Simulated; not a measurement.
# Run report: Rh, geometry relaxation

- system: Rh (1 atom in the cell)
- method: DFT, LDA, plane waves, PAW

The structure was built on a prototype by a generator; it need not be a known phase.

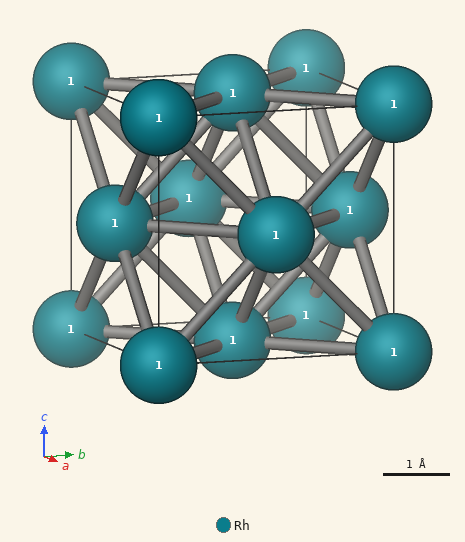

Figure 1. The structure as given in the input (ball-and-stick view of the cell 4 times as large as that of the calculation, set on its symmetry axes, seen slightly off an axis; atoms are numbered from 1 in the order of the input). An atom can appear more than once, as a periodic image. Near neighbours in the periodic cell (some may lie outside the picture): Rh has 12 Rh at 2.69 Å.

## The input
```yaml
crystal:
  lattice:
    - [0.0, 1.9014762304, 1.9014762304]
    - [1.9014762304, 0.0, 1.9014762304]
    - [1.9014762304, 1.9014762304, 0.0]
  atoms:
    - { symbol: Rh, position: [0.0, 0.0, 0.0] }
kpoints:
  mp_grid: { grid: [20, 20, 20] }
scf:
  occupations: { method: fermi_dirac, width: 0.08 }
  max_iter: 60
hamiltonian:
  xc: lda
  pseudopotentials: { kind: paw }
output:
  forces: true
  stress: true
relax:
  f_tol: 0.005
  max_steps: 40
  cell: {}
magnetization:
  spin_polarized: "yes please"
```

Command:
```bash
dft run input.yaml --threads 2 --pin off --max-ram 4096MiB --backend cpu --events-out ev --progress --plain --runs-dir out
```

## What the program printed
```
Error: YAML parse error: error: line 24 column 19: invalid boolean (strict mode expects true/false)
  --> <input>:24:19
   |
22 |   cell: {}
23 | magnetization:
24 |   spin_polarized: "yes please"
   |                   ^ invalid boolean (strict mode expects true/false)
```

## Outcome

```json
{"quantity": "outcome", "value": "refused by the program"}
{"quantity": "space group (tolerance 0.01 Å)", "value": "Fm-3m (225)"}
{"quantity": "hardware", "value": "2 threads of Intel Xeon @ 2.50GHz (Skylake/Cascade Lake), 32 GiB of memory available, shared host"}
```

A setting was made wrong on purpose: a value of the wrong type (`magnetization.spin_polarized`). The program refused the input: “YAML parse error: error: line 24 column 19: invalid boolean (strict mode expects true/false) --> <input>:24:19 | 22 | cell: {} 23 | magnetization: 24 | spin_polarized: "yes please" | ^ invalid boolean (strict mode expects true/false)”

Cost: the run behind this lasted 0.04 s of wall time on 2 threads of Intel Xeon Platinum 8259CL (Skylake/Cascade Lake). The machine was shared, so the time is rough. The program was a development build.
